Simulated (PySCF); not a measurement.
# doublet C2H2O− at 3 levels

We compute a comparison of 3 runs (U-r2SCAN/aug-cc-pVDZ, UB3LYP/aug-cc-pVDZ, UBHLYP/aug-cc-pVDZ) of doublet C2H2O−. Input form: a Python script.

Program for the calculation: PySCF 2.14.0.

4 further runs of the same task are left out: 2 that didn't finish, 2 set aside as unsound or not needed.

## (1) The molecule

C2H2O− has 5 atoms, charge -1, and is taken as a doublet. As SMILES of the parent species, `C=C=O`. The coordinates come from a PBE0-D4/def2-TZVP relaxation. That shape belongs to the parent species and isn't relaxed for this state.

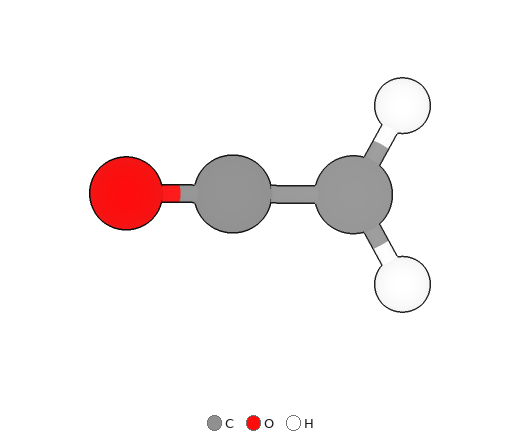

Viewed from a chosen angle; carbon grey, oxygen red, hydrogen white.

## (2) A single-point energy at U-r2SCAN/aug-cc-pVDZ (run 1)

The input, geometry.xyz:

```xyz
5

C     -0.361800     0.279000    -0.270700
C      0.535300    -0.429800     0.362500
O      1.329000    -1.057000     0.922700
H     -1.204100    -0.217300    -0.729100
H     -0.248500     1.351400    -0.326800
```

The input, job.py:

```python
from pyscf import gto, dft

mol = gto.M(
    atom='geometry.xyz',
    spin=1,
    charge=-1,
    basis='aug-cc-pvdz',
    verbose=3,
    max_memory=1860,
)

mf = dft.UKS(mol, xc='r2scan')
mf.grids.level = 5
mf.conv_tol = 1e-10
mf.kernel()
if not mf.converged:
    mf = mf.newton().run(mf.mo_coeff, mf.mo_occ)

energy = mf.e_tot
print('E(%s) = %.9f' % ('R2SCAN', energy))
```

Run with:

```sh
OMP_NUM_THREADS=1 python job.py
```

Standard output:

```text
WARN: HOMO -0.103675486750577 >= LUMO -0.103675486750576

converged SCF energy = -152.515562875618  <S^2> = 0.75035957  2S+1 = 2.0003595
E(R2SCAN) = -152.515562876
```

It took 85 s on 1 thread of Arm Neoverse V1, shared host; peak memory 0.49 GiB.

## (3) A single-point energy at UB3LYP/aug-cc-pVDZ (run 2)

The input, calc.py:

```python
from pyscf import gto, dft

system = gto.M(
    atom='''
C   -0.361800   0.279000  -0.270700
C    0.535300  -0.429800   0.362500
O    1.329000  -1.057000   0.922700
H   -1.204100  -0.217300  -0.729100
H   -0.248500   1.351400  -0.326800
''',
    spin=1,
    basis='aug-cc-pvdz',
    max_memory=1860,
    charge=-1,
    verbose=3,
)

calc0 = dft.UKS(system, xc='b3lyp')
calc0.conv_tol = 1e-10
calc0.grids.level = 5
calc0.kernel()
if not calc0.converged:
    calc0 = calc0.newton().run(calc0.mo_coeff, calc0.mo_occ)

e_tot = calc0.e_tot
print('E(%s) = %.9f' % ('B3LYP', e_tot))
```

Run with:

```sh
OMP_NUM_THREADS=1 python calc.py
```

Standard output:

```text
WARN: HOMO -0.091334372640111 >= LUMO -0.0913343726401115

converged SCF energy = -152.603090952559  <S^2> = 0.75002898  2S+1 = 2.000029
E(B3LYP) = -152.603090953
```

It took 27 s on 1 thread of Arm Neoverse V1, shared host; peak memory 0.44 GiB.

## (4) The energy at UBHLYP/aug-cc-pVDZ (run 3)

The input, input.py:

```python
from pyscf import gto, dft

molecule = gto.M(
    atom='''
C     -0.683703     0.527234    -0.511549
C      1.011570    -0.812204     0.685026
O      2.511446    -1.997441     1.743650
H     -2.275419    -0.410637    -1.377799
H     -0.469597     2.553776    -0.617562
''',
    verbose=3,
    spin=1,
    charge=-1,
    unit='bohr',
    basis='aug-cc-pvdz',
    max_memory=1860,
)

ks = dft.UKS(molecule, xc='bhandhlyp')
ks.grids.level = 5
ks.conv_tol = 1e-10
ks.kernel()
if not ks.converged:
    ks = ks.newton().run(ks.mo_coeff, ks.mo_occ)

e_tot = ks.e_tot
print(f'total energy: {e_tot:.8f} hartree')
```

Run with:

```sh
OMP_NUM_THREADS=1 python input.py
```

Standard output:

```text
WARN: HOMO -0.0563900897952694 >= LUMO -0.0563900897952685

WARN: HOMO 0.136903542053792 >= LUMO 0.135107290189592

converged SCF energy = -152.494657482685  <S^2> = 0.75084401  2S+1 = 2.0008438
total energy: -152.49465748 hartree
```

Wall time 36 s (1 thread of Arm Neoverse V1, shared host); peak memory 0.44 GiB.

## (5) The series

```
run                 level  energy (Eh)  HOMO energy (eV)  LUMO energy (eV)   ⟨S²⟩  wall time
  1  U-r2SCAN/aug-cc-pVDZ  -152.515563              1.87              1.98  0.750       85 s
  2    UB3LYP/aug-cc-pVDZ  -152.603091              1.59              2.38  0.750       27 s
  3    UBHLYP/aug-cc-pVDZ  -152.494657              1.69              2.72  0.751       36 s
```

## (6) Outcome

| quantity | value |
| --- | --- |
| run 3: total energy | -152.49466 Eh |
| run 3: HOMO energy (highest over α and β) | 1.69 eV |
| run 3: LUMO energy (lowest over α and β) | 2.72 eV |
| run 3: ⟨S²⟩ | 0.751 |

Totals of different functionals can't be ranked against each other. In runs 1, 2, 3 the HOMO lies above zero, so the outermost electron may be held by the basis alone. All runs together took 2.5 min, the longest 85 s.
